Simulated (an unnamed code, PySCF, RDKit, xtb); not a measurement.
# BSbH2: a search for the lowest isomer

Task: start from the formula BSbH2, draw up candidate structures, narrow them down in stages, and characterise the one that lies lowest at 298.15 K.

Plan: many cheap relaxations first (GFN2-xTB), then density-functional screening, relaxation at PBE0-D3(BJ)/def2-SVP, vibrations and a final energy. The numbers are computed, not measured.

6 further runs of the same task are left out: 6 set aside as unsound or not needed.

### 1 Possible bonding patterns

All bonding patterns within simple valence rules are listed by program: one Lewis structure each, at most two rings and one unusual centre or charged pair. O–O, O–halogen and N–halogen bonds and N–N–N chains are not drawn. That gives 3 candidates.

```csv
label,SMILES,spin
c530,[B][SbH2],singlet
c556,[BH]=[SbH],singlet
c722,[B][SbH2],triplet
```

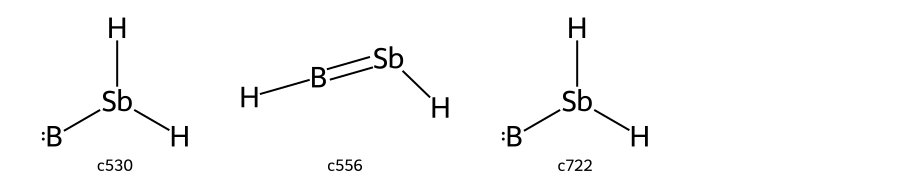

Structural formulas of the candidates.

Candidates are built by distance geometry, with a force field where one applies, in up to four conformers (letters a to d). 6 starts with atoms placed at random are added, to find patterns that the rules miss.

### 2 First filter: tight binding

All 10 starts are relaxed the same way. One of them, c971 (atoms placed at random), in full:

The input, start.xyz:

```xyz
4
c971
B     -0.182730     0.136850     1.277040
Sb     0.285730    -0.071650    -0.768850
H     -0.732540     0.676450     0.520200
H     -0.369850    -1.721760    -0.058440
```

Launch:

```bash
$ xtb start.xyz --gfn 2 --opt
```

The log of the run (excerpt; [...] marks lines left out):

```text
* xtb version 6.7.1
[...]
          :  # basis functions                  16          :
[...]
          :  # electrons                        10          :
[...]
          :  Hamiltonian                  GFN2-xTB          :
[...]
          :  net charge                          0          :
          :  unpaired electrons                  0          :
[...]
   *** convergence criteria satisfied after 21 iterations ***
[...]
   *** GEOMETRY OPTIMIZATION CONVERGED AFTER 19 ITERATIONS ***
[...]
   *** convergence criteria satisfied after 3 iterations ***
[...]
         ::                     SUMMARY                     ::
         :::::::::::::::::::::::::::::::::::::::::::::::::::::
         :: total energy              -4.362124928882 Eh    ::
         :: gradient norm              0.000563734988 Eh/a0 ::
         :: HOMO-LUMO gap              1.395294329851 eV    ::
         ::.................................................::
         :: SCC energy                -4.397026895510 Eh    ::
         :: -> isotropic ES            0.012464221551 Eh    ::
         :: -> anisotropic ES          0.000670323095 Eh    ::
         :: -> anisotropic XC         -0.001001591553 Eh    ::
         :: -> dispersion             -0.001701003981 Eh    ::
         :: repulsion energy           0.034901966628 Eh    ::
         :: add. restraining           0.000000000000 Eh    ::
         :: total charge              -0.000000000000 e     ::
         :::::::::::::::::::::::::::::::::::::::::::::::::::::
[...]
         5        2.0000           -0.3267142              -8.8903 (HOMO)
         6                         -0.2754380              -7.4951 (LUMO)
[...]
     #   Z          covCN         q      C6AA      α(0)
     1   5          1.921     0.181    38.284    13.022
     2  51          1.922    -0.038   423.112    40.273
     3   1          0.944    -0.092     5.278     3.591
     4   1          0.945    -0.051     4.122     3.174
[...]
     #   Z sym  total        # sym  WBO       # sym  WBO       # sym  WBO
 ---------------------------------------------------------------------------
     1   5      3.184 --     2      2.072     3      0.993     4      0.119
     2  51      2.948 --     1      2.072     4      0.878
     3   1      0.992 --     1      0.993
     4   1      0.997 --     2      0.878     1      0.119
 ---------------------------------------------------------------------------
[...]
molecular dipole:
                 x           y           z       tot (Debye)
 q only:       -0.033       0.166       0.088
   full:       -0.184       0.280       0.351       1.233
molecular quadrupole (traceless):
[...]
          | TOTAL ENERGY               -4.362124928882 Eh   |
          | GRADIENT NORM               0.000563734988 Eh/α |
          | HOMO-LUMO GAP               1.395294329851 eV   |
           -------------------------------------------------
[...]
```

### 3 The minima found

10 of the 10 relaxations converged; 6 ended on a minimum already found. 4 distinct structures remain:

```csv
label,start,SMILES after,spin,energy (kcal/mol)
c199,random,[BH2][Sb] ‡,singlet,0.0
c556a,drawn and random,[BH]=[SbH],singlet,41.7
c530a,drawn,[B][SbH2],singlet,106.2
c722b,drawn,[B][SbH2],triplet,129.2
```

‡ marks the bonded skeleton alone, with all bonds drawn single: no Lewis structure was assigned that passes a check against the bond lengths.

GFN2-xTB has no spin polarisation, so it can't rank spin states and is rough for open shells.

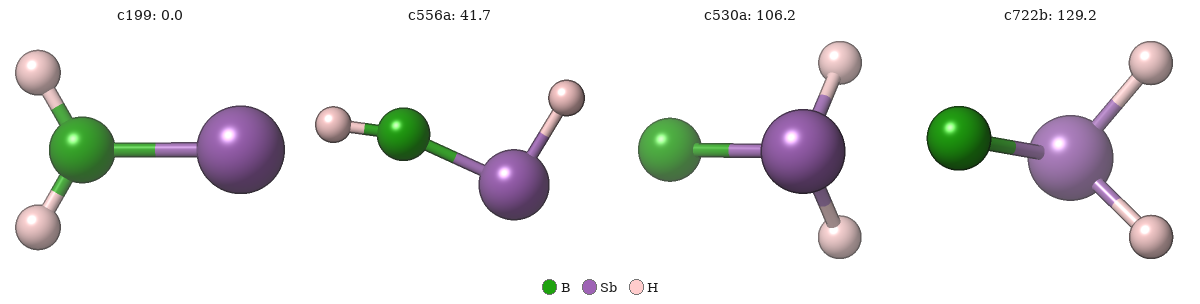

The 4 lowest minima that did not fall apart, with their GFN2-xTB energies in kcal/mol.

### 4 Second filter: single points

A choice of the minima (the low ones first, few conformers of a pattern, up to a cap) and the lowest that fell apart get a single point at r2SCAN-D4/def2-SVP on the tight-binding geometry, and one at HF/STO-3G for comparison. The lowest singlets are also tried as triplets at the same geometry (label ending in t). The first, c199:

The input, input.yaml:

```yaml
crystal:
  periodic: [false, false, false]
  atoms:
    - symbol: B
      position_ang: [0.672137, 0.064891, 0.283561]
    - symbol: Sb
      position_ang: [1.316071, -1.810022, 0.939401]
    - symbol: H
      position_ang: [-0.471706, 0.288842, 0.188406]
    - symbol: H
      position_ang: [1.455678, 0.889709, 0.011742]
basis:
  gaussian:
    orbitals: def2-SVP
hamiltonian:
  xc: r2scan
  dispersion: d4
scf:
  lower_state_search: "off"
output:
  orbitals: {seedname: orbitals}
```

Launch:

```bash
$ dft run input.yaml --threads 1 --pin off --max-ram 2610MiB --events-out events.jsonl --progress --plain --runs-dir runs
```

The log of the run (excerpt; [...] marks lines left out):

```text
Warning: RAYON_NUM_THREADS=1 ignored (pool sized by the plan → 1); use --threads N
Functional definition: r2SCAN
  name "r2SCAN"
[...]
586 factors; their error is unknown
[...]
mean field -7245.70641074 eV, -266.2747992785 hartree, gradient 1.6e-6 eV, S^2 0.000000; 0 other end points of the search recorded, 0 dependent functions left out
reference -7245.70641798 eV, -266.2747995447 hartree; 15, 15 occupied and 35, 35 virtual orbitals, 586 factors
Total energy: -7245.71854999 eV, -266.2752453878 hartree
Checks for a lower state left out: stability, starts, cluster_reference, orbital_swaps, neighbouring_geometries, increment
```

Run time: 2 s. Hardware: 1 thread of Arm Neoverse V1, shared host.

Relative energies in kcal/mol, each column from its lowest structure that stays in one piece:

| label | SMILES | spin | GFN2-xTB | HF/STO-3G | r2SCAN-D4/def2-SVP |
| --- | --- | --- | --- | --- | --- |
| c199t | [BH2][Sb] ‡ | triplet | – | – | 0.0 |
| c199 | [BH2][Sb] ‡ | singlet | 0.0 | 0.0 | 4.8 |
| c556a | [BH]=[SbH] | singlet | 41.7 | 23.8 | 14.8 |
| c556at | [BH]=[SbH] | triplet | – | – | 45.4 |
| c530a | [B][SbH2] | singlet | 106.2 | 82.2 | 70.7 |
| c722b | [B][SbH2] | triplet | 129.2 | 66.4 | 73.2 |

‡ marks the bonded skeleton alone, with all bonds drawn single: no Lewis structure was assigned that passes a check against the bond lengths.

### 5 Refinement at PBE0-D3(BJ)/def2-SVP

3 candidates are relaxed at PBE0-D3(BJ)/def2-SVP (chosen among the lowest in one piece, with other spins of them). The first, c199t:

input.yaml, as its differences from that of step 4:

```diff
@@ -14,8 +14,10 @@
     orbitals: def2-SVP
+total_charge: 0
+magnetization:
+  spin_polarized: true
+  initial_magnetization: 2
 hamiltonian:
-  xc: r2scan
-  dispersion: d4
-scf:
-  lower_state_search: "off"
-output:
-  orbitals: {seedname: orbitals}
+  xc: {name: PBE0}
+  dispersion: d3bj
+relax:
+  f_tol: 0.003
```

Launch:

```bash
$ dft run input.yaml --threads 1 --pin off --max-ram 2610MiB --events-out events.jsonl --progress --plain --runs-dir runs
```

The log of the run (excerpt; [...] marks lines left out):

```text
Warning: RAYON_NUM_THREADS=1 ignored (pool sized by the plan → 1); use --threads N
[...]
Functional definition: PBE0
  name "PBE0"
[...]
641 factors; integrals over basis functions are off by at most 4.2e-4 eV
[...]
mean field -7243.04801342 eV, -266.1771049788 hartree, gradient 3.6e-5 eV, S^2 2.004005; 2 other end points of the search recorded, 0 dependent functions left out
[...]
reference -7243.04803394 eV, -266.1771057331 hartree; 16, 14 occupied and 34, 36 virtual orbitals, 641 factors
relax step   1: F+E_penalty+E_count = -7243.10259933 eV  Δ(F+E_penalty+E_count) = +0.000e0 eV  max|allowed force component| = 1.733e0 eV/Å  Δτ_max = 0.0000 Å  (36 SCF iters, accepted)
[...]
relax step   4: F+E_penalty+E_count = -7243.25597609 eV  Δ(F+E_penalty+E_count) = -2.881e-5 eV  max|allowed force component| = 4.411e-3 eV/Å  Δτ_max = 0.0010 Å  (23 SCF iters, accepted)
[...]
relax step   5: F+E_penalty+E_count = -7243.25597677 eV  Δ(F+E_penalty+E_count) = -6.816e-7 eV  max|allowed force component| = 1.114e-3 eV/Å  Δτ_max = 0.0003 Å  (23 SCF iters, accepted)
641 factors; integrals over basis functions are off by at most 5.1e-4 eV
mean field -7243.20224791 eV, -266.1827729918 hartree, gradient 1.4e-5 eV, S^2 2.004240; 1 other end points of the search recorded, 0 dependent functions left out
[...]
reference -7243.20226883 eV, -266.1827737607 hartree; 16, 14 occupied and 34, 36 virtual orbitals, 641 factors
Total energy: -7243.25599770 eV, -266.1847482601 hartree
Atom 0 at     0.666627     0.080821     0.278108 Å, force    -0.000039    -0.000209    -0.001114 eV/Å
Atom 1 at     1.349918    -1.908041     0.973667 Å, force    -0.000002     0.000075     0.000231 eV/Å
Atom 2 at    -0.514181     0.321283     0.176518 Å, force     0.000086     0.000087     0.000436 eV/Å
Atom 3 at     1.469815     0.939357    -0.005183 Å, force    -0.000045     0.000047     0.000447 eV/Å
Dipole moment:     0.007814    -0.022734     0.007996 e Å
```

Wall time 13 s (1 thread of Arm Neoverse V1, shared host).

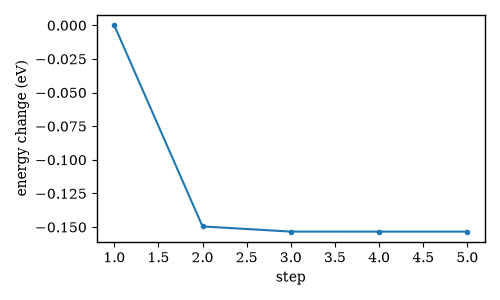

Energy along the run, all evaluated steps.

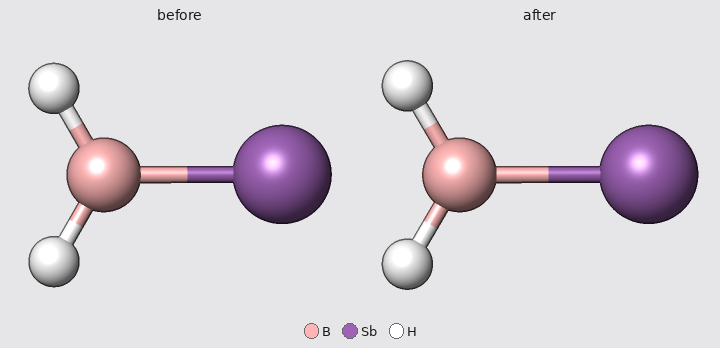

Before and after, at one scale.

After the run. Bond lengths: B1–Sb2 2.215 Å, B1–H3 1.209 Å, B1–H4 1.209 Å. Angles: Sb2–B1–H3 120.4°, Sb2–B1–H4 120.4°, H3–B1–H4 119.2°.

### 6 Ranking at PBE0-D3(BJ)/def2-SVP

| label | spin | r2SCAN-D4/def2-SVP (kcal/mol) | PBE0-D3(BJ)/def2-SVP, relaxed (kcal/mol) | time | note |
| --- | --- | --- | --- | --- | --- |
| c199t | triplet | 0.0 | 0.0 | 13 s |  |
| c556a | singlet | 14.8 | 2.5 | 17 s | rearranged to [H]1[BH][Sb]1 ‡ |
| c199 | singlet | 4.8 | 5.8 | 7.8 s |  |

‡ marks the bonded skeleton alone, with all bonds drawn single: no Lewis structure was assigned that passes a check against the bond lengths.

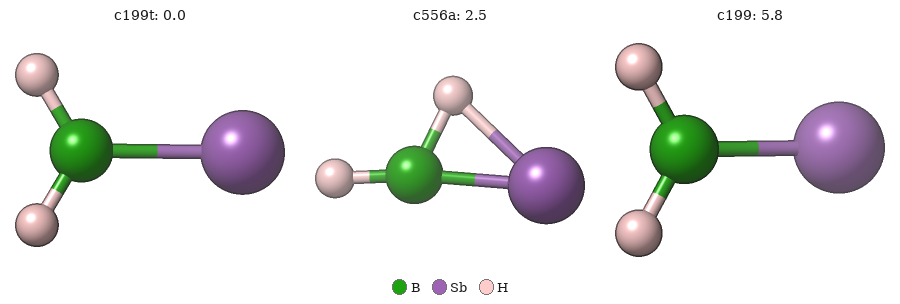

The relaxed structures, with energies at PBE0-D3(BJ)/def2-SVP in kcal/mol.

### 7 Vibrations and thermal terms

The lowest few in one piece go on as finalists. Harmonic vibrations at PBE0-D3(BJ)/def2-SVP test each finalist and give the zero-point energy and the thermal terms. The first, c199t:

The input, input.yaml:

```yaml
basis:
  gaussian: {orbitals: def2-SVP}
crystal:
  periodic: [false, false, false]
  atoms:
    - {symbol: B, position_ang: [0.666627, 0.080821, 0.278108]}
    - {symbol: Sb, position_ang: [1.349918, -1.908041, 0.973667]}
    - {symbol: H, position_ang: [-0.514181, 0.321283, 0.176518]}
    - {symbol: H, position_ang: [1.469815, 0.939357, -0.005183]}
magnetization: {spin_polarized: true, initial_magnetization: 2}
hamiltonian: {xc: {name: PBE0}, dispersion: d3bj}
scf: {lower_state_search: off}
phonons: {}
```

Launch:

```bash
$ dft run input.yaml --threads 1 --pin off --max-ram 2610MiB --events-out events.jsonl --progress --plain --runs-dir runs
```

The log of the run (excerpt; [...] marks lines left out):

```text
Warning: RAYON_NUM_THREADS=1 ignored (pool sized by the plan → 1); use --threads N
[... 2 set-up lines as earlier in the session ...]
[...]
641 factors; integrals over basis functions are off by at most 3.9e-4 eV
[...]
mean field -7243.20224791 eV, -266.1827729918 hartree, gradient 7.1e-6 eV, S^2 2.004240; 0 other end points of the search recorded, 0 dependent functions left out
[...]
reference -7243.20226883 eV, -266.1827737608 hartree; 16, 14 occupied and 34, 36 virtual orbitals, 641 factors
[...]
641 factors; integrals over basis functions are off by at most 3.9e-4 eV
mean field -7243.20216804 eV, -266.1827700568 hartree, gradient 1.7e-6 eV, S^2 2.004232; 0 other end points of the search recorded, 0 dependent functions left out
[...]
reference -7243.20218896 eV, -266.1827708255 hartree; 16, 14 occupied and 34, 36 virtual orbitals, 641 factors
[...]
641 factors; integrals over basis functions are off by at most 3.9e-4 eV
[...]
641 factors; integrals over basis functions are off by at most 3.9e-4 eV
mean field -7243.20224476 eV, -266.1827728761 hartree, gradient 1.2e-6 eV, S^2 2.004240; 0 other end points of the search recorded, 0 dependent functions left out
[...]
reference -7243.20226568 eV, -266.1827736451 hartree; 16, 14 occupied and 34, 36 virtual orbitals, 641 factors
Total energy: -7243.25599770 eV, -266.1847482601 hartree
Atom 0 at     0.666627     0.080821     0.278108 Å, force    -0.000034    -0.000218    -0.001113 eV/Å
Atom 1 at     1.349918    -1.908041     0.973667 Å, force    -0.000003     0.000078     0.000230 eV/Å
Atom 2 at    -0.514181     0.321283     0.176518 Å, force     0.000079     0.000089     0.000436 eV/Å
Atom 3 at     1.469815     0.939357    -0.005183 Å, force    -0.000042     0.000051     0.000447 eV/Å
Dipole moment:     0.007814    -0.022733     0.007996 e Å
Vibrations: 520.23 561.95 786.02 1124.07 2569.04 2680.29 cm⁻¹, zero-point energy 0.510914 eV
Checks for a lower state left out: stability, starts, cluster_reference, orbital_swaps, neighbouring_geometries, increment
```

Run time: 22 s. Hardware: 1 thread of Arm Neoverse V1, shared host.

### 8 Thermal terms of the finalists

At 298.15 K and 1 atm, ideal gas, rigid rotor and harmonic oscillator:

```csv
label,SMILES,spin,point group,lowest mode (cm⁻¹),zero-point (kcal/mol),G − E (kcal/mol)
c199t,[BH2][Sb] ‡,triplet,C2v,520,11.8,-4.5
c556a,[H]1[BH][Sb]1 ‡,singlet,Cs,541,11.0,-4.8
c199,[BH2][Sb] ‡,singlet,C2v,75,10.9,-5.2
```

‡ marks the bonded skeleton alone, with all bonds drawn single: no Lewis structure was assigned that passes a check against the bond lengths.

### 9 Energies at the top level

Single points at CCSD(T)/def2-TZVPP on the refined geometries decide the order.

c199t, CCSD(T)/def2-TZVPP:

The input, input.yaml:

```yaml
crystal:
  periodic: [false, false, false]
  atoms:
    - symbol: B
      position_ang: [0.666627, 0.080821, 0.278108]
    - symbol: Sb
      position_ang: [1.349918, -1.908041, 0.973667]
    - symbol: H
      position_ang: [-0.514181, 0.321283, 0.176518]
    - symbol: H
      position_ang: [1.469815, 0.939357, -0.005183]
basis:
  gaussian:
    orbitals: def2-TZVPP
magnetization:
  spin_polarized: true
  initial_magnetization: 2
correlation:
  method: ccsd_t
  frozen_orbitals: {H: 0, B: 1, Sb: 4}
scf:
  omitted_lower_state_checks: [cluster_reference]
```

Launch:

```bash
$ dft run input.yaml --threads 1 --pin off --max-ram 2610MiB --events-out events.jsonl --progress --plain --runs-dir runs
```

The log of the run (excerpt; [...] marks lines left out):

```text
Warning: RAYON_NUM_THREADS=1 ignored (pool sized by the plan → 1); use --threads N
Functional definition: HF
  name "HF"
[...]
807 factors; integrals over basis functions are off by at most 8.6e-4 eV
[...]
mean field -7213.50182494 eV, -265.0913025793 hartree, gradient 2.7e-6 eV, S^2 2.019269; 0 other end points of the search recorded, 0 dependent functions left out
5 core orbitals not correlated: weight in the atoms' cores, before any rotation towards them, 1.000 or more for the frozen orbitals, at most 0.000 for the correlated occupied ones
reference -7213.50182494 eV, -265.0913025793 hartree; 11, 9 occupied and 93, 95 virtual orbitals, 807 factors
second order -10.98141351 eV of doubles, -0.00000000 eV of singles
cycle   1  -10.98837018 eV  change   -7.0e-3 eV  update   7.9e-2
[...]
cycle  10  -11.33727817 eV  change    1.0e-5 eV  update   1.2e-5
perturbative correction -0.31874802 eV, -0.0117137737 hartree
Total energy: -7225.15785113 eV, -265.5196536410 hartree
Checks for a lower state left out: cluster_reference
```

Wall time 25 s (1 thread of Arm Neoverse V1, shared host); peak memory 0.71 GiB.

### 10 c556a at CCSD(T)/def2-TZVPP

The input, input.yaml:

```yaml
crystal:
  periodic: [false, false, false]
  atoms:
    - symbol: B
      position_ang: [-2.231663, -0.610163, -0.350744]
    - symbol: Sb
      position_ang: [-1.422911, -1.934415, -1.613992]
    - symbol: H
      position_ang: [-2.842731, 0.162559, 0.329011]
    - symbol: H
      position_ang: [-0.948288, -0.804214, -0.055583]
basis:
  gaussian:
    orbitals: def2-TZVPP
correlation:
  method: ccsd_t
  frozen_orbitals: {H: 0, B: 1, Sb: 4}
```

Launch:

```bash
$ dft run input.yaml --threads 1 --pin off --max-ram 2610MiB --events-out events.jsonl --progress --plain --runs-dir runs
```

The log of the run (excerpt; [...] marks lines left out):

```text
Warning: RAYON_NUM_THREADS=1 ignored (pool sized by the plan → 1); use --threads N
[... 2 set-up lines as earlier in the session ...]
[...]
807 factors; integrals over basis functions are off by at most 1.2e-3 eV
[...]
mean field -7212.32466078 eV, -265.0480425944 hartree, gradient 1.8e-6 eV, S^2 0.000000; 0 other end points of the search recorded, 0 dependent functions left out
5 core orbitals not correlated: weight in the atoms' cores, before any rotation towards them, 1.000 or more for the frozen orbitals, at most 0.000 for the correlated occupied ones
reference -7212.32466078 eV, -265.0480425944 hartree; 10, 10 occupied and 94, 94 virtual orbitals, 807 factors
second order -12.23810697 eV of doubles, -0.00000000 eV of singles
cycle   1  -11.91821784 eV  change    3.2e-1 eV  update   1.1e-1
[...]
cycle  12  -12.38001144 eV  change    1.5e-6 eV  update   4.5e-6
perturbative correction -0.51023356 eV, -0.0187507374 hartree
Total energy: -7225.21490578 eV, -265.5217503608 hartree
```

It took 9.3 s on 1 thread of Arm Neoverse V1, shared host; peak memory 0.38 GiB.

For c199 the log finds that unrestricted Hartree-Fock orbitals lie lower, a sign to watch the closed-shell reference there.

### 11 The ranking

Energies in kcal/mol from c556a; G adds the thermal terms to the CCSD(T)/def2-TZVPP energy.

```
label           SMILES     spin  PBE0-D3(BJ)/def2-SVP  HF/def2-TZVPP  MP2/def2-TZVPP  CCSD(T)/def2-TZVPP    G  share at equilibrium     T1
c556a  [H]1[BH][Sb]1 ‡  singlet                   0.0            0.0             0.0                 0.0  0.0                94.0 %  0.025
c199t      [BH2][Sb] ‡  triplet                  -2.5          -27.1             1.8                 1.3  1.6                 6.0 %  0.016
 c199      [BH2][Sb] ‡  singlet                   3.2           -5.0             7.5                 5.4  5.0               < 0.1 %  0.021
```

‡ marks the bonded skeleton alone, with all bonds drawn single: no Lewis structure was assigned that passes a check against the bond lengths.

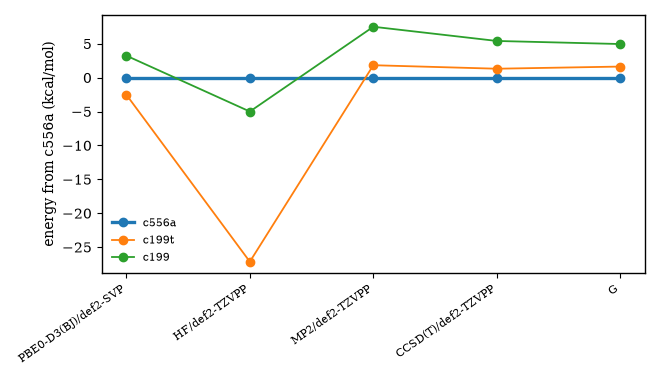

The finalists at each level, measured from c556a.

Lowest found: c556a, `[H]1[BH][Sb]1` ‡, a singlet of point group Cs. Bond lengths: B1–Sb2 2.001 Å, B1–H3 1.197 Å, B1–H4 1.331 Å. Angles: Sb2–B1–H3 172.8°, Sb2–B1–H4 69.7°, H3–B1–H4 117.4°.

```xyz
4

B    -2.2317   -0.6102   -0.3507
Sb   -1.4229   -1.9344   -1.6140
H    -2.8427    0.1626    0.3290
H    -0.9483   -0.8042   -0.0556
```

‡ marks the bonded skeleton alone, with all bonds drawn single: no Lewis structure was assigned that passes a check against the bond lengths.

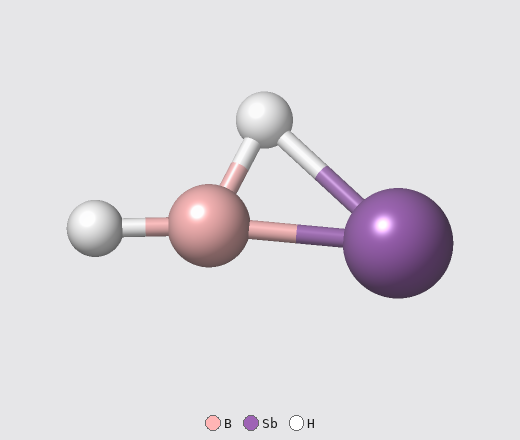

The lowest structure found, seen from a chosen angle (boron pink, antimony purple, hydrogen white).

### 12 Density, orbitals and dipole (PBE0/def2-TZVPD)

The input, input.yaml:

```yaml
crystal:
  periodic: [false, false, false]
  atoms:
    - {symbol: B, position_ang: [-2.231663, -0.610163, -0.350744]}
    - {symbol: Sb, position_ang: [-1.422911, -1.934415, -1.613992]}
    - {symbol: H, position_ang: [-2.842731, 0.162559, 0.329011]}
    - {symbol: H, position_ang: [-0.948288, -0.804214, -0.055583]}
basis:
  gaussian:
    orbitals: def2-TZVPD
magnetization:
  spin_polarized: false
  initial_magnetization: 0
hamiltonian:
  xc: pbe0
output: {forces: true, orbitals: {seedname: orbitals}}
```

Launch:

```bash
$ dft run input.yaml --threads 1 --pin off --max-ram 2610MiB --events-out events.jsonl --progress --plain --runs-dir runs
```

The log of the run (excerpt; [...] marks lines left out):

```text
Warning: RAYON_NUM_THREADS=1 ignored (pool sized by the plan → 1); use --threads N
[... 2 set-up lines as earlier in the session ...]
[...]
750 factors; their error is unknown
[...]
mean field -7244.09013728 eV, -266.2154023243 hartree, gradient 2.3e-5 eV, S^2 0.000000; 0 other end points of the search recorded, 0 dependent functions left out
[...]
reference -7244.09016391 eV, -266.2154033032 hartree; 15, 15 occupied and 96, 96 virtual orbitals, 750 factors
Total energy: -7244.09016391 eV, -266.2154033032 hartree
Atom 0 at    -2.231663    -0.610163    -0.350744 Å, force    -0.023382     0.076174     0.082205 eV/Å
Atom 1 at    -1.422911    -1.934415    -1.613992 Å, force    -0.055670     0.187841     0.203533 eV/Å
Atom 2 at    -2.842731     0.162559     0.329011 Å, force     0.186144    -0.224475    -0.193910 eV/Å
Atom 3 at    -0.948288    -0.804214    -0.055583 Å, force    -0.107092    -0.039540    -0.091828 eV/Å
Dipole moment:     0.030140    -0.106795    -0.116340 e Å
```

Wall time 2.9 s (1 thread of Arm Neoverse V1, shared host).

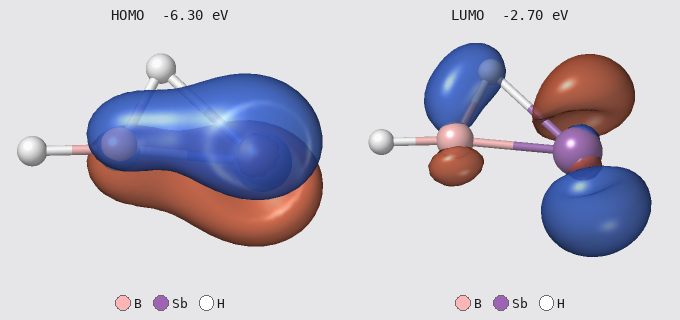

Frontier orbitals of this run, surfaces at ±0.2 Å^-3/2.

(Continued in part 2 of 2.)
